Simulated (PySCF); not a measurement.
# Run report: SnNH2F, property calculation

SnNH2F, SMILES [NH2][Sn][F], computed with CASSCF/def2-mTZVPP, RHF, core potentials def2-svp (PySCF 2.14.0).

The geometry comes from this level: PBE0-D4/def2-TZVP.

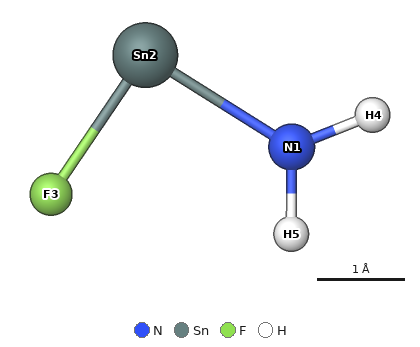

Figure 1. The input geometry (ball-and-stick view, seen on its broad side; atoms are numbered from 1 in the order of the input). Sticks mark near contacts. Bond lengths as drawn: F–Sn 1.95 Å, H–N 1.01 Å and N–Sn 2.00 Å.

**Input file (run.py)**
```python
import numpy
from pyscf import gto, scf, mp, mcscf

system = gto.M(
    atom='geometry.xyz',
    spin=0,
    charge=0,
    ecp={'Sn': 'def2-svp'},
    verbose=3,
    max_memory=1860,
    basis='def2-mtzvpp',
)

mf = system.RHF()
mf.kernel()

pt = mp.MP2(scf.addons.convert_to_uhf(mf)).run()
noons, natorbs = mcscf.addons.make_natural_orbitals(pt)
print('natural occupations', numpy.round(noons[:40], 4))
cas = mcscf.CASSCF(mf, 3, 2)
cas.fix_spin_(ss=0.0)
cas.kernel(natorbs)
e_tot = cas.e_tot
print('E = %.10f Eh' % e_tot)
mf.analyze()
quad = mf.quad_moment()
dm_corr = cas.make_rdm1()
dip_corr = scf.hf.dip_moment(system, dm_corr)
cas.analyze()
```

**File geometry.xyz**
```
5

N     -0.302900     0.495500    -0.393300
Sn     0.338900    -0.053700     1.423200
F      0.966900    -1.775900     0.754300
H     -0.746800     1.369300    -0.629100
H     -0.206200    -0.108900    -1.196600
```

Run on 1 thread of Intel Xeon @ 2.70GHz, 189 GiB of memory available, shared host.

Command:
```bash
OMP_NUM_THREADS=1 python run.py
```

**Log**
```
converged SCF energy = -368.524170632974
E(UMP2) = -369.149181502148  E_corr = -0.625010869174061
E(SCS-UMP2) = -369.130329736638  E_corr = -0.606159103664384
natural occupations [1.9997 1.9995 1.9991 1.9987 1.9986 1.9985 1.9953 1.9951 1.9951 1.9951
 1.995  1.9879 1.9811 1.969  1.9672 1.9666 1.9626 1.9584 1.9504 1.9484
 0.0422 0.0344 0.0321 0.0225 0.0212 0.0209 0.017  0.0127 0.011  0.0092
 0.0088 0.0086 0.0082 0.0078 0.0073 0.006  0.0055 0.0055 0.0051 0.005 ]
CASSCF energy = -368.544398554642
CASCI E = -368.544398554642  E(CI) = -1.47549312557231  S^2 = 0.0000000
E = -368.5443985546 Eh
**** MO energy ****
MO #1   energy= -26.2073948177199  occ= 2
MO #2   energy= -15.5392553921083  occ= 2
MO #3   energy= -5.87277790735603  occ= 2
MO #4   energy= -4.06552994416227  occ= 2
MO #5   energy= -4.06035316173808  occ= 2
MO #6   energy= -4.05536936580415  occ= 2
MO #7   energy= -1.49536657638015  occ= 2
MO #8   energy= -1.33521766287712  occ= 2
MO #9   energy= -1.3313457794225   occ= 2
MO #10  energy= -1.32556707188305  occ= 2
MO #11  energy= -1.32020495366963  occ= 2
MO #12  energy= -1.31823744994246  occ= 2
MO #13  energy= -1.10377337492938  occ= 2
MO #14  energy= -0.664245276129373 occ= 2
MO #15  energy= -0.644474568867303 occ= 2
MO #16  energy= -0.578914723164324 occ= 2
MO #17  energy= -0.571647965948008 occ= 2
MO #18  energy= -0.546716099995317 occ= 2
MO #19  energy= -0.398318666226306 occ= 2
MO #20  energy= -0.36896847913599  occ= 2
MO #21  energy= 0.0254402371926332 occ= 0
MO #22  energy= 0.0721102415568105 occ= 0
MO #23  energy= 0.104921822988718  occ= 0
MO #24  energy= 0.185196646618316  occ= 0
MO #25  energy= 0.214745833994794  occ= 0
MO #26  energy= 0.242103460943699  occ= 0
MO #27  energy= 0.276366690586144  occ= 0
MO #28  energy= 0.327883432133151  occ= 0
MO #29  energy= 0.328446276394399  occ= 0
MO #30  energy= 0.352256349689399  occ= 0
MO #31  energy= 0.359018261631532  occ= 0
MO #32  energy= 0.379017282715447  occ= 0
MO #33  energy= 0.402309725728602  occ= 0
MO #34  energy= 0.434362779587431  occ= 0
MO #35  energy= 0.523786179820383  occ= 0
MO #36  energy= 0.545219812284216  occ= 0
MO #37  energy= 0.582891105424384  occ= 0
MO #38  energy= 0.634843372284965  occ= 0
MO #39  energy= 0.654348585530937  occ= 0
MO #40  energy= 0.732865914411719  occ= 0
MO #41  energy= 0.758850455220866  occ= 0
MO #42  energy= 0.769483569185019  occ= 0
MO #43  energy= 0.833846854777324  occ= 0
MO #44  energy= 0.850860055093043  occ= 0
MO #45  energy= 0.87091581551183   occ= 0
MO #46  energy= 0.883160108542599  occ= 0
MO #47  energy= 0.892488812724476  occ= 0
MO #48  energy= 0.908200490849054  occ= 0
MO #49  energy= 0.997299410032493  occ= 0
MO #50  energy= 1.03129325094551   occ= 0
MO #51  energy= 1.04279648015963   occ= 0
MO #52  energy= 1.10445351571013   occ= 0
MO #53  energy= 1.14767934458003   occ= 0
MO #54  energy= 1.2017529875253    occ= 0
MO #55  energy= 1.34801189768674   occ= 0
MO #56  energy= 1.38925174461229   occ= 0
MO #57  energy= 1.40489854087091   occ= 0
MO #58  energy= 1.45662162471302   occ= 0
MO #59  energy= 1.4820550151654    occ= 0
MO #60  energy= 1.55464000741241   occ= 0
MO #61  energy= 1.65643159209409   occ= 0
MO #62  energy= 1.91213187946475   occ= 0
MO #63  energy= 2.30165574944114   occ= 0
MO #64  energy= 2.30502908650758   occ= 0
MO #65  energy= 2.35587461246564   occ= 0
MO #66  energy= 2.41860412704231   occ= 0
MO #67  energy= 2.52662689207121   occ= 0
MO #68  energy= 2.58940679745388   occ= 0
MO #69  energy= 2.66226288788058   occ= 0
MO #70  energy= 2.96435690371838   occ= 0
MO #71  energy= 3.00459861899728   occ= 0
MO #72  energy= 3.02998103034263   occ= 0
MO #73  energy= 3.15200781663941   occ= 0
MO #74  energy= 3.22855433711857   occ= 0
MO #75  energy= 3.42607779110716   occ= 0
MO #76  energy= 3.72427605906372   occ= 0
MO #77  energy= 3.74146947908372   occ= 0
MO #78  energy= 3.75388197166312   occ= 0
MO #79  energy= 3.77943323087978   occ= 0
MO #80  energy= 3.80609137723813   occ= 0
MO #81  energy= 3.83520714542323   occ= 0
MO #82  energy= 3.87226483152452   occ= 0
MO #83  energy= 3.93257487593952   occ= 0
MO #84  energy= 4.01109859622122   occ= 0
MO #85  energy= 4.12586820554876   occ= 0
MO #86  energy= 4.56945191034803   occ= 0
MO #87  energy= 4.58636648742322   occ= 0
MO #88  energy= 33.0121709598596   occ= 0
MO #89  energy= 36.9108365965855   occ= 0
MO #90  energy= 37.3567485757129   occ= 0
MO #91  energy= 37.5577559976014   occ= 0
MO #92  energy= 37.6238305718766   occ= 0
MO #93  energy= 58.7482640935921   occ= 0
MO #94  energy= 114.074663301383   occ= 0
 ** Mulliken atomic charges  **
charge of    0N =     -1.44502
charge of    1Sn =      2.02011
charge of    2F =     -1.02030
charge of    3H =      0.21704
charge of    4H =      0.22817
Dipole moment(X, Y, Z, Debye): -1.13250,  2.75216,  0.47737
Traceless quadrupole moment (Debye*A):

Dipole moment(X, Y, Z, Debye): -1.17737,  2.80750,  0.28503
```

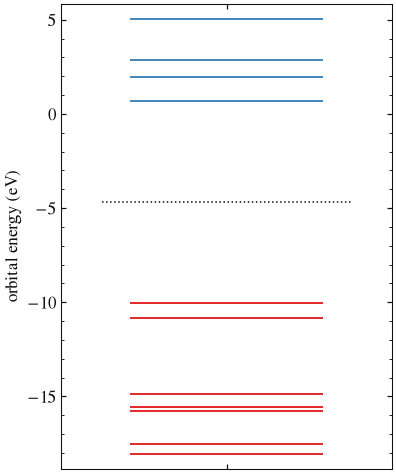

Figure 2. Orbital energies near the frontier (SCF reference); the dotted line parts filled from empty levels, and levels within 0.02 eV of each other stand side by side. Highest filled −10.04 eV, lowest empty 0.69 eV, 10.73 eV apart.

**Summary**

| quantity | value |
| --- | --- |
| outcome | converged |
| total energy | −368.544399 hartree |
| SCF energy | −368.524171 hartree |
| CASSCF energy | −368.544399 hartree |
| correlation energy | −0.020228 hartree |
| basis functions | 94 |
| HOMO of the SCF reference | −10.04 eV |
| LUMO of the SCF reference | 0.69 eV |
| wall time | 61 s |
| peak memory | 0.32 GiB |
